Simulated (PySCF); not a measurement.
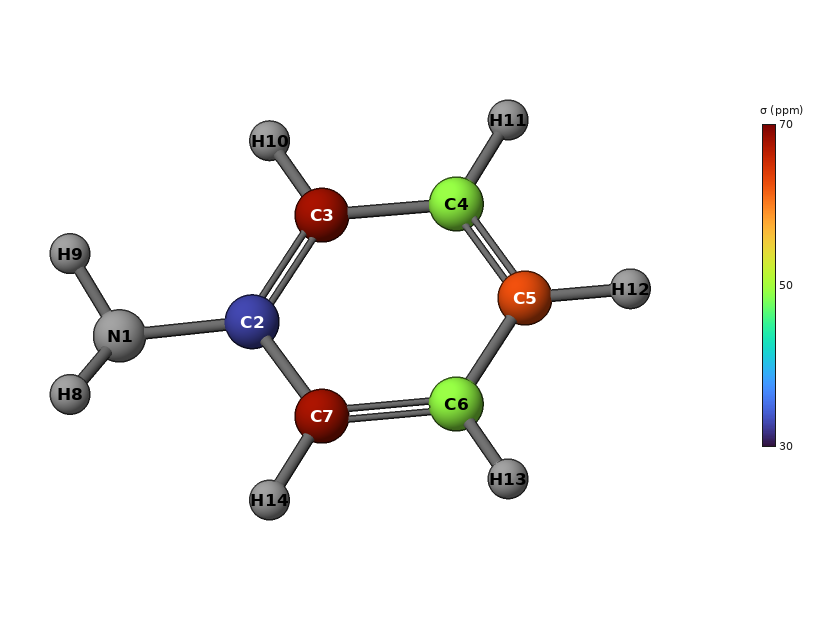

Atoms are coloured by their isotropic NMR shieldings (C only, the others grey). The computed structure is the end point of a PBE0-D3(BJ)/def2-SVP optimisation. No frequency run is at hand to confirm it as a minimum. Properties computed with GIAO PBE0/pcSseg-1 NMR shielding, non-relativistic, gas phase (PySCF 2.14.0).

Question: Which C atom is the most shielded (lowest chemical shift)?

Answer: C3, C7 (67.8 ppm).

Question: Which C atom is the least shielded (highest chemical shift)?

Answer: C2 (32.9 ppm).

Question: How wide is the range of C shifts?

Answer: 34.9 ppm.

List the isotropic NMR shieldings of the C atoms.

| atom | σ (ppm) |
| --- | --- |
| C2 | 32.9 |
| C3 | 67.8 |
| C4 | 49.3 |
| C5 | 62.8 |
| C6 | 49.3 |
| C7 | 67.8 |

Timing: the PBE0/pcSseg-1 NMR shielding run behind this (14 atoms in its input) needed 13 s of wall time on one thread (processor not recorded).
